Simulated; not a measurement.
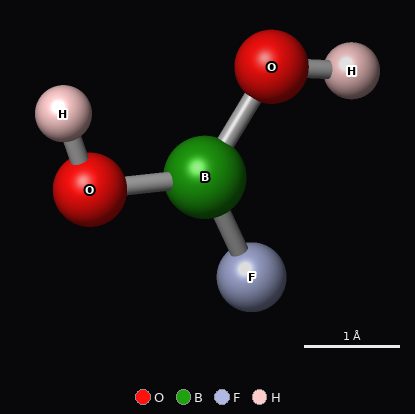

*The structure (ball-and-stick view, seen at a tilt).*

Bond lengths as drawn: B–F 1.33 Å, B–O 1.35 to 1.36 Å and H–O 0.96 Å.

# Single-point calculation of BH$_{2}$O$_{2}$F

BH$_{2}$O$_{2}$F, computed with CCSD/def2-SVPD, RHF.

The geometry comes from this level: PBE0-D4/def2-TZVP.

**Input file**
```yaml
crystal:
  periodic: [false, false, false]
  atoms:
    - {symbol: O, position_ang: [-0.477500, 0.971000, -0.208400]}
    - {symbol: B, position_ang: [-0.023800, -0.307500, -0.106500]}
    - {symbol: O, position_ang: [0.989400, -0.635200, 0.726100]}
    - {symbol: F, position_ang: [-0.573100, -1.280600, -0.833200]}
    - {symbol: H, position_ang: [-1.198900, 1.066100, -0.834300]}
    - {symbol: H, position_ang: [1.326000, 0.122200, 1.210000]}
basis:
  gaussian: {orbitals: def2-SVPD}
total_charge: 0
correlation: {method: ccsd, frozen_orbitals: {B: 1, F: 1, H: 0, O: 1}}
accuracy: high
scf: {omitted_lower_state_checks: [cluster_reference, increment]}
```

Run on 1 thread of Arm Neoverse N1, 24 GiB of memory available, shared host.

Launch command:
```bash
dft run input.yaml --threads 1 --pin off --max-ram 3480MiB --events-out events.jsonl --progress --plain --runs-dir runs
```

**Output**
```
Functional definition: HF
  name "HF"
  exchange = exact_x
  correlation = 0
these checks for a lower state are left out or cut short: cluster_reference, increment
2074 factors; integrals over basis functions are off by at most 3.5e-9 eV
mean field evaluation 1: about -7479.6488 eV, gradient 4.5e1 eV
mean field evaluation 2: about -7479.6515 eV, gradient 4.5e1 eV
mean field evaluation 4: about -7483.1424 eV, gradient 2.6e0 eV
mean field evaluation 8: about -7483.1629 eV, gradient 7.8e-5 eV
mean field -7483.16290595 eV, -275.0011645237 hartree, gradient 2.0e-8 eV, S^2 0.000000; 0 other end points of the search recorded, 0 dependent functions left out
4 core orbitals not correlated: weight in the atoms' cores, before any rotation towards them, 1.000 or more for the frozen orbitals, at most 0.000 for the correlated occupied ones
reference -7483.16290595 eV, -275.0011645237 hartree; 12, 12 occupied and 89, 89 virtual orbitals, 2074 factors
second order -18.07648965 eV of doubles, -0.00000000 eV of singles
cycle   1  -17.95957869 eV  change    1.2e-1 eV  update   9.6e-2
cycle   2  -18.33740535 eV  change   -3.8e-1 eV  update   2.5e-2
cycle   3  -18.43423284 eV  change   -9.7e-2 eV  update   1.3e-2
cycle   4  -18.42621293 eV  change    8.0e-3 eV  update   2.4e-3
cycle   5  -18.42387030 eV  change    2.3e-3 eV  update   9.0e-4
cycle   6  -18.42432086 eV  change   -4.5e-4 eV  update   2.7e-4
cycle   7  -18.42429803 eV  change    2.3e-5 eV  update   7.8e-5
cycle   8  -18.42423439 eV  change    6.4e-5 eV  update   2.7e-5
cycle   9  -18.42422633 eV  change    8.1e-6 eV  update   9.6e-6
cycle  10  -18.42423206 eV  change   -5.7e-6 eV  update   3.1e-6
cycle  11  -18.42422925 eV  change    2.8e-6 eV  update   1.1e-6
cycle  12  -18.42423038 eV  change   -1.1e-6 eV  update   4.1e-7
cycle  13  -18.42423072 eV  change   -3.4e-7 eV  update   1.2e-7
cycle  14  -18.42423078 eV  change   -6.4e-8 eV  update   5.1e-8
cycle  15  -18.42423080 eV  change   -2.1e-8 eV  update   2.6e-8
cycle  16  -18.42423096 eV  change   -1.6e-7 eV  update   9.1e-8
cycle  17  -18.42423098 eV  change   -2.2e-8 eV  update   1.8e-8
cycle  18  -18.42423098 eV  change  -3.4e-11 eV  update   4.5e-9
cycle  19  -18.42423098 eV  change   2.4e-10 eV  update   1.6e-9
Total energy: -7501.58713693 eV, -275.6782425238 hartree
Checks for a lower state left out: cluster_reference, increment
```

**Key numbers**

```json
{"quantity": "outcome", "value": "converged"}
{"quantity": "total energy", "value": "−275.678243 hartree"}
{"quantity": "SCF energy", "value": "−275.001165 hartree"}
{"quantity": "MP2 energy", "value": "−275.665463 hartree"}
{"quantity": "CCSD energy", "value": "−275.678243 hartree"}
{"quantity": "correlation energy", "value": "−0.677078 hartree"}
{"quantity": "basis functions", "value": "105"}
{"quantity": "T1 diagnostic", "value": "0.014"}
{"quantity": "SCF solution under orbital rotations", "value": "stable"}
{"quantity": "wall time", "value": "41 s"}
{"quantity": "peak memory", "value": "0.84 GiB"}
```
